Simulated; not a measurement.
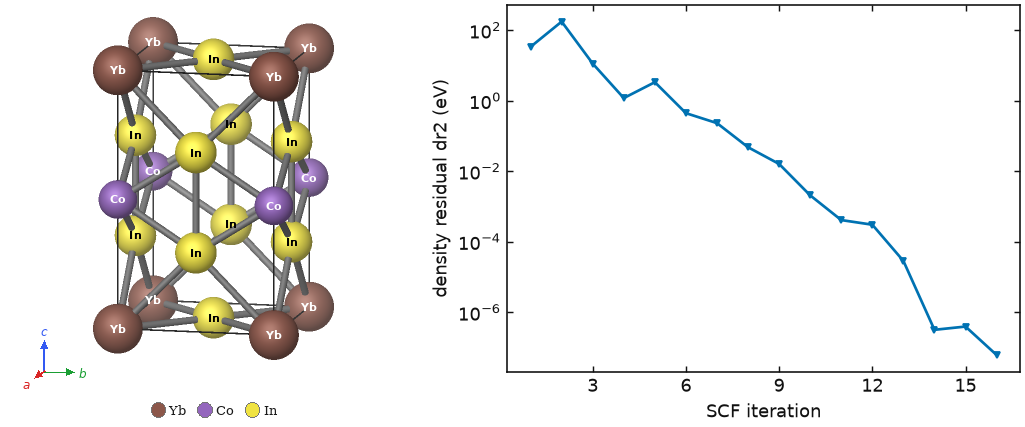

Beside the plot: the structure in its conventional cell.

The plot shows the SCF iterations of a calculation: density residual dr2.

YbIn5Co (7 atoms in the cell), run with an electronic-structure code.

```
crystal:
  lattice:
    - [4.5365400122, 0.0, 0.0]
    - [0.0, 4.5365400122, 0.0]
    - [0.0, 0.0, 7.4502136895]
  atoms:
    - { symbol: Yb, position: [0.0, 0.0, 0.0] }
    - { symbol: Co, position: [0.0, 0.0, 0.5] }
    - { symbol: In, position: [0.5, 0.5, 0.0] }
    - { symbol: In, position: [0.0, 0.5, 0.3059277498] }
    - { symbol: In, position: [0.0, 0.5, 0.6940722502] }
    - { symbol: In, position: [0.5, 0.0, 0.6940722502] }
    - { symbol: In, position: [0.5, 0.0, 0.3059277498] }
basis:
  ecutwfc: 500
kpoints:
  mp_grid: { grid: [8, 8, 4], shift: [0.5, 0.5, 0.5] }
hamiltonian:
  xc: r2scan
  hubbard: { sites: [{ species: Yb, l: f, u_eff: 6.0 }], double_counting: fll }
scf:
  occupations: { method: gaussian, width: 0.05 }
output:
  forces: true
  eigenvalues: true
  stress: true
```

Run as:
```bash
dft run input.yaml --threads 8 --pin off --max-ram 14336MiB --backend cpu --events-out ev --progress --plain --runs-dir out
```

Was self-consistency reached?

Converged, in 16 iterations. The residual falls unevenly and jumps up by a factor of two or more twice on the way down.

What is the residual at the start and at the end?

It starts near 30 and ends near 6 × 10⁻⁸ eV.

Run time: the run behind this (7 atoms in its input) took 6.9 s on 8 threads of Arm Neoverse V1, with a peak memory of 1.5 GiB. The host was shared with other jobs. The program was a development build.
